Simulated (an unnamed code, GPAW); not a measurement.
# A 11-layer slab of Ag(110): work function by functional and basis, part 2 of 4

Wanted: work functions and dipole of a 11-layer slab of Ag(110).

GPAW 26.7.0 and the unnamed code; unnamed-code plane waves; slab in vacuum with a dipole correction, relaxation (the session's first sound run).

So far: Starting point; Relaxation.

### Step 2. Relaxation (continued)

The valence density, planar mean oscillates, so the rows of the table below give means over windows of 1.48 Å about each position, cut where the curve ends. Its maxima inside the range that stand out by 2 % of the span (Å: e/Å³): 7.0: 1.62, 8.4: 1.66, 9.9: 1.65, 11.3: 1.63, 12.7: 1.65, 14.2: 1.63, 15.7: 1.64, 17.2: 1.63, 18.7: 1.64, 20.3: 1.65, 21.6: 1.64. Its minima: 7.7: 0.573, 9.2: 0.574, 10.7: 0.589, 12.0: 0.586, 13.5: 0.516, 15.0: 0.548, 16.5: 0.537, 17.9: 0.558, 19.6: 0.509, 20.9: 0.673.

Table of valence density, planar mean by z; means over each step:

```
z (Å)  valence density, planar mean (e/Å³)
 2.22                               1.0e-5
 3.70                               3.7e-4
 5.18                               0.0170
 6.66                                0.906
 8.14                                 1.11
 9.62                                 1.11
11.10                                 1.10
12.58                                 1.10
14.06                                 1.07
15.54                                 1.08
17.02                                 1.08
18.50                                 1.09
19.98                                 1.07
21.46                                 1.10
22.94                                0.100
24.42                              0.00132
25.90                               3.5e-5
```

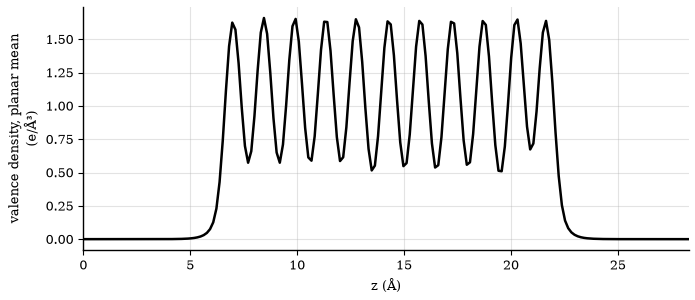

Valence density, planar mean, plotted against z.

The relaxation lowered the energy of the cell by 0.0376 eV.

### Step 3. The slab's potential

The work function is the vacuum plateau of the electrostatic potential less the Fermi level; a dipole layer lets the two faces have plateaus of their own.

This step: GPAW, PAW setups; slab in vacuum (GPAW 26.7.0).

The input, run.py:

```python
import json
import numpy as np
from ase import Atoms
from gpaw import GPAW, PW

slab = Atoms(
    ['Ag', 'Ag', 'Ag', 'Ag', 'Ag', 'Ag', 'Ag', 'Ag', 'Ag', 'Ag', 'Ag'],
    positions=[
        [0.00000, 0.00000, 7.00000],
        [2.04500, 1.44603, 8.44603],
        [0.00000, 0.00000, 9.89207],
        [2.04500, 1.44603, 11.33810],
        [0.00000, 0.00000, 12.78413],
        [2.04500, 1.44603, 14.28938],
        [0.00000, 0.00000, 15.76948],
        [2.04500, 1.44603, 17.26080],
        [0.00000, 0.00000, 18.73367],
        [2.04500, 1.44603, 20.25702],
        [0.00000, 0.00000, 21.63288]],
    cell=[[4.09, 0.0, 0.0], [0.0, 2.89207, 0.0], [0.0, 0.0, 28.46033]],
    pbc=[True, True, False])

slab.calc = GPAW(mode=PW(400), xc='PBE', kpts={'size': (8, 11, 1), 'gamma': True},
                 occupations={'name': 'fermi-dirac', 'width': 0.1}, nbands='160%',
                 convergence={'density': 1e-05}, maxiter=200,
                 poissonsolver={'dipolelayer': 'xy'},
                 symmetry={'tolerance': 1e-3}, txt='slab.txt')
result = {}
energy = slab.get_potential_energy()
fermi = slab.calc.get_fermi_level()
v = slab.calc.get_electrostatic_potential().mean((0, 1)) - fermi
n = slab.calc.get_pseudo_density().mean((0, 1))
L = slab.cell[2, 2]
z = np.arange(len(v)) * L / len(v)
low, high = slab.positions[:, 2].min(), slab.positions[:, 2].max()
below, above = np.interp([low - 4.8, high + 4.8], z, v)
slopes = [np.interp(x, z, np.gradient(v, z)) for x in (low - 4.8, high + 4.8)]
eps = np.array([[slab.calc.get_eigenvalues(k, s) for k in range(len(slab.calc.get_ibz_k_points()))]
                for s in range(slab.calc.get_number_of_spins())]) - fermi
top, bottom = eps[eps < 0].max(), eps[eps > 0].min()
dipole = slab.get_dipole_moment()[2]
print(f'energy {energy:.4f} eV, Fermi level {fermi:.4f} eV, dipole {dipole:.5f} e A')
print(f'potential 4.8 A off the faces, from the Fermi level: lower {below:.4f} eV, upper {above:.4f} eV')
print(f'slope of the potential there: lower {slopes[0]:.5f}, upper {slopes[1]:.5f} eV/A')
print(f'nearest levels on the mesh: {top:.4f} and {bottom:.4f} eV')
print('magnetic moment', round(slab.get_magnetic_moment(), 3))
result.update(energy=energy, fermi=fermi, dipole=dipole, below=below, above=above, slopes=slopes, edges=[top, bottom],
              z=z.tolist(), v=v.tolist(), n=n.tolist(), positions=slab.positions.tolist(),
              forces=slab.get_forces(apply_constraint=False).tolist(), moments=slab.get_magnetic_moments().tolist())
json.dump(result, open('result.json', 'w'))
```

Run with:

```
$ OMP_NUM_THREADS=1 OPENBLAS_NUM_THREADS=1 python run.py
```

Numbers of over 12 decimals in the logs are rounded to 6 here.

The program printed:

```text
energy -29.7817 eV, Fermi level 2.8139 eV, dipole -0.00153 e A
potential 4.8 A off the faces, from the Fermi level: lower 4.1095 eV, upper 4.1325 eV
slope of the potential there: lower -0.00058, upper 0.00047 eV/A
nearest levels on the mesh: -0.0289 and 0.0194 eV
magnetic moment 0.0
```

This step gave:

- dipole along the normal: -0.001532 e·Å
- levels nearest the Fermi level on the mesh: -0.02890, 0.01941 eV from the Fermi level
- upper work function: 4.132 eV
- lower work function: 4.110 eV

The electrostatic potential energy of an electron (without an applied field's), less the Fermi level, planar mean oscillates, so the rows of the table below give means over windows of 1.48 Å about each position, cut where the curve ends. Its maxima inside the range that stand out by 2 % of the span (Å: eV): 7.7: -4.58, 9.2: -4.78, 10.6: -4.79, 12.0: -4.82, 13.5: -4.06, 15.1: -4.35, 16.5: -4.21, 18.0: -4.40, 19.5: -3.82, 21.0: -5.49. Its minima: 7.1: -11.4, 8.4: -11.9, 9.9: -12.0, 11.4: -11.9, 12.8: -11.9, 14.3: -11.8, 15.8: -11.8, 17.3: -11.8, 18.8: -11.8, 20.2: -11.9, 21.6: -11.6.

Table of electrostatic potential energy of an electron (without an applied field's), less the Fermi level, planar mean by z; means over each step:

```
z (Å)  electrostatic potential energy of an electron (without an applied field's), less the Fermi level, planar mean (eV)
 0.74                                                                                                                4.11
 2.22                                                                                                                4.11
 3.70                                                                                                                4.10
 5.18                                                                                                                3.67
 6.66                                                                                                               -5.54
 8.14                                                                                                               -8.16
 9.62                                                                                                               -8.26
11.10                                                                                                               -8.26
12.58                                                                                                               -8.13
14.06                                                                                                               -7.85
15.54                                                                                                               -7.95
17.02                                                                                                               -7.94
18.50                                                                                                               -7.96
19.98                                                                                                               -7.86
21.46                                                                                                               -7.89
22.94                                                                                                                2.41
24.42                                                                                                                4.09
25.90                                                                                                                4.13
27.38                                                                                                                4.13
```

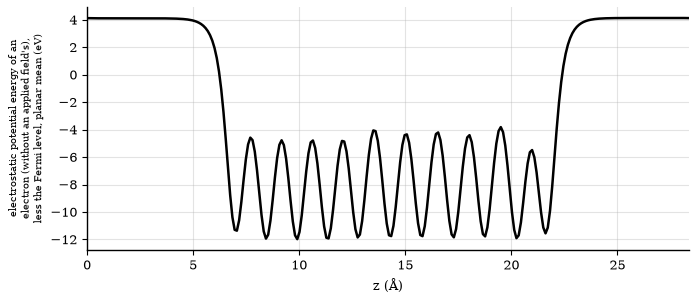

Electrostatic potential energy of an electron (without an applied field's), less the Fermi level, planar mean against z.

The pseudo valence density, planar mean oscillates, so the rows of the table below give means over windows of 1.48 Å about each position, cut where the curve ends. Its maxima inside the range that stand out by 2 % of the span (Å: e/Å³): 7.0: 1.59, 8.4: 1.63, 9.9: 1.63, 11.4: 1.61, 12.9: 1.58, 14.3: 1.61, 15.8: 1.61, 17.3: 1.62, 18.8: 1.62, 20.2: 1.63, 21.7: 1.55. Its minima: 7.8: 0.509, 9.1: 0.522, 10.5: 0.507, 12.0: 0.496, 13.5: 0.450, 15.0: 0.473, 16.4: 0.468, 17.9: 0.486, 19.4: 0.457, 20.9: 0.570.

Pseudo valence density, planar mean against z; means over each step:

```
z (Å)  pseudo valence density, planar mean (e/Å³)
 2.22                                      1.1e-5
 3.70                                      3.8e-4
 5.18                                      0.0177
 6.66                                       0.815
 8.14                                       0.989
 9.62                                       0.988
11.10                                       0.987
12.58                                       0.981
14.06                                       0.962
15.54                                       0.970
17.02                                       0.967
18.50                                       0.971
19.98                                       0.961
21.46                                       0.979
22.94                                      0.0925
24.42                                     0.00137
25.90                                      3.6e-5
```

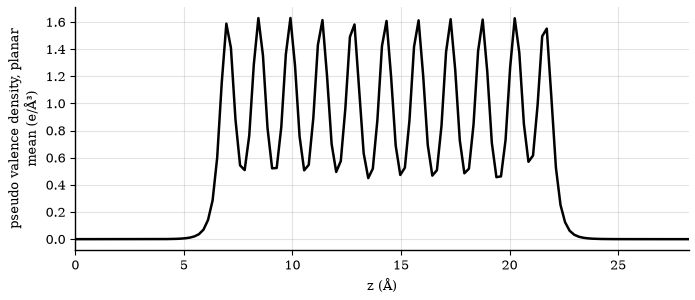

Pseudo valence density, planar mean against z.

Force by atom:

```
atom  x (eV/Å)  y (eV/Å)  z (eV/Å)   size
 Ag1     0.000     0.000     0.064  0.064
 Ag2     0.000     0.000    -0.330  0.330
 Ag3     0.000     0.000    -0.042  0.042
 Ag4     0.000     0.000     0.099  0.099
 Ag5     0.000     0.000     0.211  0.211
 Ag6     0.000     0.000     0.003  0.003
 Ag7     0.000     0.000    -0.008  0.008
 Ag8     0.000     0.000    -0.004  0.004
 Ag9     0.000     0.000     0.004  0.004
Ag10     0.000     0.000    -0.002  0.002
Ag11     0.000     0.000     0.017  0.017
```

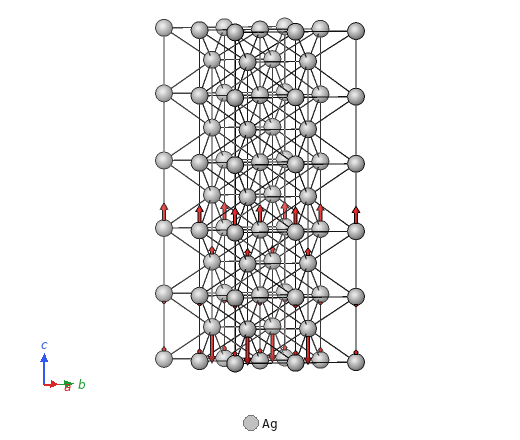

Force as arrows, the longest 0.330 eV/Å. 2×2×1 cells are drawn. Some periodic images of atoms are drawn too.

The potential is flat to 5.8e-4 eV/Å where it is read, so the vacuum is wide enough. The geometry is the other program's minimum; here the largest force on a free atom is 0.017 eV/Å.

### Step 4. Self-consistent run: xc = "revPBE"

The same geometry under revPBE, to see how far the functional moves the levels against the vacuum.

Edit run.py of step 3 so:

```diff
@@ -22,3 +22,3 @@
 
-slab.calc = GPAW(mode=PW(400), xc='PBE', kpts={'size': (8, 11, 1), 'gamma': True},
+slab.calc = GPAW(mode=PW(400), xc='revPBE', kpts={'size': (8, 11, 1), 'gamma': True},
                  occupations={'name': 'fermi-dirac', 'width': 0.1}, nbands='160%',
```

The program printed:

```text
energy -25.3094 eV, Fermi level 2.9517 eV, dipole -0.00155 e A
potential 4.8 A off the faces, from the Fermi level: lower 3.9340 eV, upper 3.9573 eV
slope of the potential there: lower -0.00064, upper 0.00055 eV/A
nearest levels on the mesh: -0.0314 and 0.0223 eV
magnetic moment 0.0
```

This step gave:

| Quantity | Value |
| --- | --- |
| dipole along the normal | -0.001554 e·Å |
| levels nearest the Fermi level on the mesh | -0.03136, 0.02230 eV from the Fermi level |
| upper work function | 3.957 eV |
| lower work function | 3.934 eV |

The electrostatic potential energy of an electron (without an applied field's), less the Fermi level, planar mean oscillates, so the rows of the table below give means over windows of 1.48 Å about each position, cut where the curve ends. Its maxima inside the range that stand out by 2 % of the span (Å: eV): 7.7: -4.70, 9.2: -4.89, 10.6: -4.91, 12.0: -4.94, 13.5: -4.17, 15.1: -4.46, 16.5: -4.32, 18.0: -4.52, 19.5: -3.94, 21.0: -5.61. Its minima: 7.1: -11.5, 8.4: -12.0, 9.9: -12.1, 11.4: -12.0, 12.8: -12.0, 14.3: -11.9, 15.8: -11.9, 17.3: -11.9, 18.8: -11.9, 20.2: -12.0, 21.6: -11.7.

The electrostatic potential energy of an electron (without an applied field's), less the Fermi level, planar mean by z; means over each step:

```
z (Å)  electrostatic potential energy of an electron (without an applied field's), less the Fermi level, planar mean (eV)
 0.74                                                                                                                3.94
 2.22                                                                                                                3.93
 3.70                                                                                                                3.92
 5.18                                                                                                                3.49
 6.66                                                                                                               -5.67
 8.14                                                                                                               -8.27
 9.62                                                                                                               -8.37
11.10                                                                                                               -8.36
12.58                                                                                                               -8.24
14.06                                                                                                               -7.96
15.54                                                                                                               -8.06
17.02                                                                                                               -8.05
18.50                                                                                                               -8.07
19.98                                                                                                               -7.97
21.46                                                                                                               -8.01
22.94                                                                                                                2.24
24.42                                                                                                                3.92
25.90                                                                                                                3.96
27.38                                                                                                                3.96
```

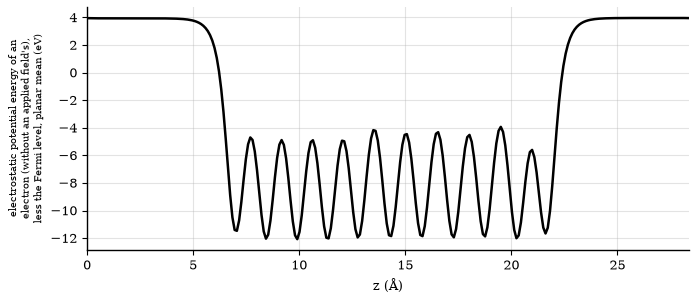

Electrostatic potential energy of an electron (without an applied field's), less the Fermi level, planar mean against z.

The pseudo valence density, planar mean oscillates, so the rows of the table below give means over windows of 1.48 Å about each position, cut where the curve ends. Its maxima inside the range that stand out by 2 % of the span (Å: e/Å³): 7.0: 1.59, 8.4: 1.63, 9.9: 1.63, 11.4: 1.62, 12.9: 1.58, 14.3: 1.61, 15.8: 1.61, 17.3: 1.62, 18.8: 1.62, 20.2: 1.63, 21.7: 1.55. Its minima: 7.8: 0.508, 9.1: 0.521, 10.5: 0.507, 12.0: 0.495, 13.5: 0.449, 15.0: 0.472, 16.4: 0.467, 17.9: 0.485, 19.4: 0.456, 20.9: 0.569.

Pseudo valence density, planar mean against z; means over each step:

```
z (Å)  pseudo valence density, planar mean (e/Å³)
 2.22                                      1.2e-5
 3.70                                      3.8e-4
 5.18                                      0.0175
 6.66                                       0.815
 8.14                                       0.989
 9.62                                       0.988
11.10                                       0.987
12.58                                       0.981
14.06                                       0.962
15.54                                       0.970
17.02                                       0.967
18.50                                       0.971
19.98                                       0.961
21.46                                       0.980
22.94                                      0.0923
24.42                                     0.00135
25.90                                      3.9e-5
```

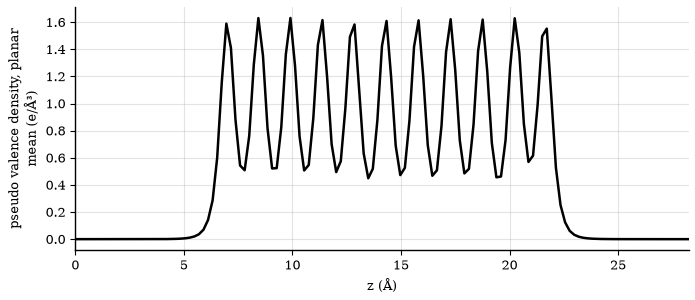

Pseudo valence density, planar mean, plotted against z.

Force by atom:

```
atom  x (eV/Å)  y (eV/Å)  z (eV/Å)   size
 Ag1     0.000     0.000    -0.124  0.124
 Ag2     0.000     0.000    -0.364  0.364
 Ag3     0.000     0.000    -0.042  0.042
 Ag4     0.000     0.000     0.104  0.104
 Ag5     0.000     0.000     0.221  0.221
 Ag6     0.000     0.000     0.003  0.003
 Ag7     0.000     0.000    -0.010  0.010
 Ag8     0.000     0.000    -0.005  0.005
 Ag9     0.000     0.000     0.002  0.002
Ag10     0.000     0.000     0.017  0.017
Ag11     0.000     0.000     0.208  0.208
```

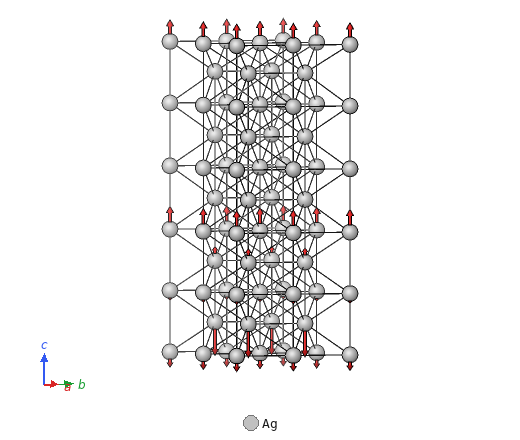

Force as arrows, the longest 0.364 eV/Å. 2×2×1 cells are drawn. Some periodic images of atoms are drawn too.

The upper face's work function is 3.957 eV, against 4.132 eV in the first plane-wave PBE run at this geometry.

[end of part 2 of 4]

[Logs are printed without paths, hosts, clocks, repeated set-up lines and the standing remarks that a program may print on its own settings, such as how far it seeks lower states.]

[Hosts, paths, dates, database ids (printed as entryN), source tags and the programs' standing remarks are cut or masked in the printed files.]
